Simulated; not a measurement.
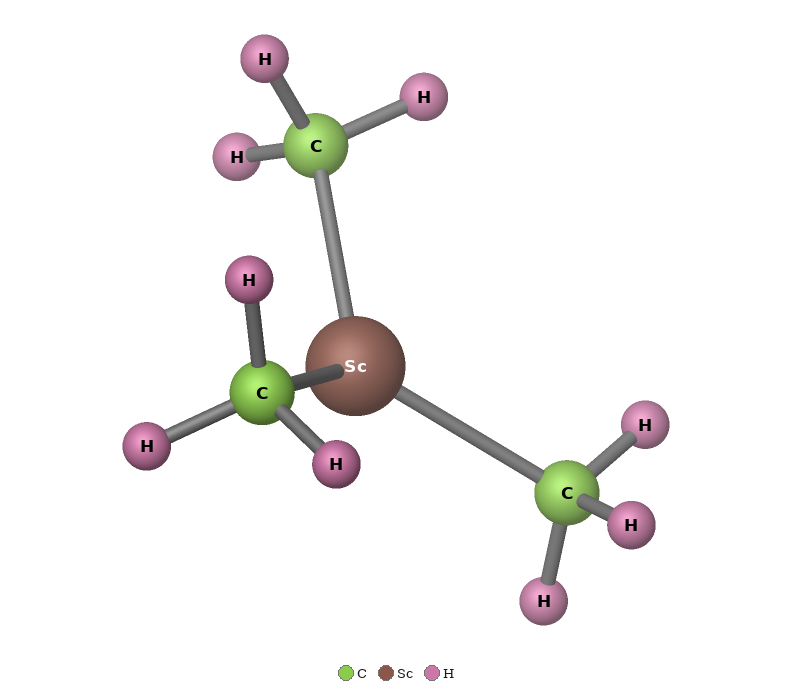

The structure as it stands in the input.

The calculation was set up as follows.

```yaml
crystal:
  periodic: [false, false, false]
  atoms:
    - {symbol: C, position_ang: [-0.750274, 1.920296, -0.635396]}
    - {symbol: Sc, position_ang: [0.240824, 0.008176, -0.269330]}
    - {symbol: C, position_ang: [1.613420, -0.107905, 1.426152]}
    - {symbol: C, position_ang: [-0.827895, -1.811787, -0.832914]}
    - {symbol: H, position_ang: [-0.205994, 2.546922, -1.357154]}
    - {symbol: H, position_ang: [-0.827676, 2.511816, 0.286768]}
    - {symbol: H, position_ang: [-1.766944, 1.795428, -1.029929]}
    - {symbol: H, position_ang: [1.382121, -0.963464, 2.074434]}
    - {symbol: H, position_ang: [1.578268, 0.794466, 2.050096]}
    - {symbol: H, position_ang: [2.660498, -0.232342, 1.113263]}
    - {symbol: H, position_ang: [-0.506359, -2.206000, -1.808000]}
    - {symbol: H, position_ang: [-1.908683, -1.635677, -0.913285]}
    - {symbol: H, position_ang: [-0.681306, -2.619939, -0.104716]}
basis:
  gaussian: {orbitals: "6-31G*"}
hamiltonian: {xc: {name: BLYP}}
md: {timestep: 1 fs, n_steps: 20, ensemble: nvt_langevin, temperature: 300, initial_velocities: maxwell_boltzmann, friction: 0.01, seed: 491}
```

Command:

```sh
dft run in.yaml --threads 4 --pin off --events-out ev --progress --plain --max-ram 10444MiB
```

What the program printed (its end):

```
mean field -23953.55283767 eV, -880.2768304831 hartree, gradient 1.4e-5 eV, S^2 0.000000; 1 other end points of the search recorded, 0 dependent functions left out
the calculation of the forces begins
reference -23953.55334079 eV, -880.2768489725 hartree; 24, 24 occupied and 75, 75 virtual orbitals, 1328 factors
md step    20: t =    20.00 fs  T =   154.5 K  F+E_penalty+E_count = -23953.55283767 eV  E_kin = 0.259611 eV  (31 SCF iters)
Total energy: -23953.55334079 eV, -880.2768489725 hartree
Atom 0 at    -0.774631     1.963654    -0.563154 Å, force    -0.730034    -1.421820     0.799714 eV/Å
Atom 1 at     0.259825     0.006456    -0.317689 Å, force    -0.181973    -0.196038     0.085713 eV/Å
Atom 2 at     1.679677    -0.022467     1.424168 Å, force    -0.347297    -1.172834    -0.975419 eV/Å
Atom 3 at    -0.843760    -1.878665    -0.817233 Å, force     1.552419    -0.430261    -0.560323 eV/Å
Atom 4 at    -0.146998     2.688104    -1.001913 Å, force     1.084192     1.239495    -1.376585 eV/Å
Atom 5 at    -0.793192     2.352706     0.464710 Å, force    -0.428871    -0.078168     0.598341 eV/Å
Atom 6 at    -1.799038     2.023976    -0.991753 Å, force     0.283539    -0.001545     0.086124 eV/Å
Atom 7 at     1.514981    -0.790530     2.203465 Å, force     0.079343    -0.192494    -0.190396 eV/Å
Atom 8 at     1.592317     0.911866     1.929582 Å, force     0.119113     1.386072     0.573619 eV/Å
Atom 9 at     2.711617    -0.135690     1.015026 Å, force    -0.087639     0.049256     0.249110 eV/Å
Atom 10 at    -0.340875    -2.530743    -1.605363 Å, force    -0.020700     0.611582     0.379798 eV/Å
Atom 11 at    -1.831360    -1.734733    -1.229558 Å, force    -0.979720     0.171279     0.021101 eV/Å
Atom 12 at    -0.861775    -2.560767     0.048437 Å, force    -0.342372     0.035477     0.309201 eV/Å
Dipole moment:     0.281515     0.043177    -0.293310 e Å
```

The run converged.

Cost: the run behind this (13 atoms in its input) took 29 s (wall time) on 4 threads of Intel Xeon Platinum 8259CL. The host was shared with other jobs. The program was a development build.
